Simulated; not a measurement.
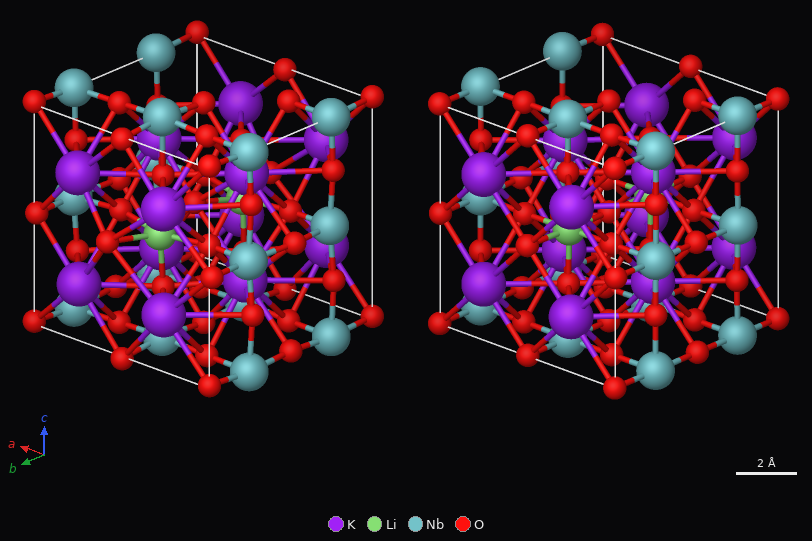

Two geometries of a defect cell of composition K₈Li₂Nb₆O₂₄, drawn at one scale. One is the start of a relaxation, the other its converged end. A ball-and-stick model of the cell of the calculation, reduced to other axes (origin shifted), seen from a free direction. Lengths and directions refer to the drawn axes.

The calculation used an electronic-structure code, DFT, PBEsol, PAW, plane waves. (plane-wave cutoff 420 eV; k-point mesh 1 × 1 × 1; mesh shifted by (0.25, 0.25, 0.25); collinear spin; atoms relaxed in a fixed cell; force threshold 0.03 eV/Å; at most 80 steps)

Which one is relaxed?

Answer. The left one is the relaxed one. The atoms of the start lie slightly off their symmetric places, so part of the fall in energy undoes that. The energy falls by 0.803 eV per cell of the calculation in 17 geometry steps. Largest force component: 1.5 eV/Å at the start, 0.027 eV/Å at the end. The largest move is that of an O atom, 0.50 Å along [1 2 3]. Largest moves by element: O 0.50 Å, Li 0.24 Å, K 0.19 Å, Nb 0.08 Å. The lattice vectors keep their values. Near-neighbour distances that change, for instance: K–O 2.779 → 3.100 Å, K–O 2.825 → 3.106 Å, K–O 2.828 → 2.559 Å, K–Li 3.513 → 3.258 Å. Among the angles between lasting bonds that change: Li–O–Li 178.2° → 151.1°, Li–O–Li 177.3° → 151.1°, O–Li–O 178.5° → 152.8°. Cost: 2.1 min on 7 threads of Arm Neoverse-V2, peak memory 1.5 GiB.

Limits of the set-up: the periodic images lie only 8.0 Å apart, so the values are limited by the cell's size.
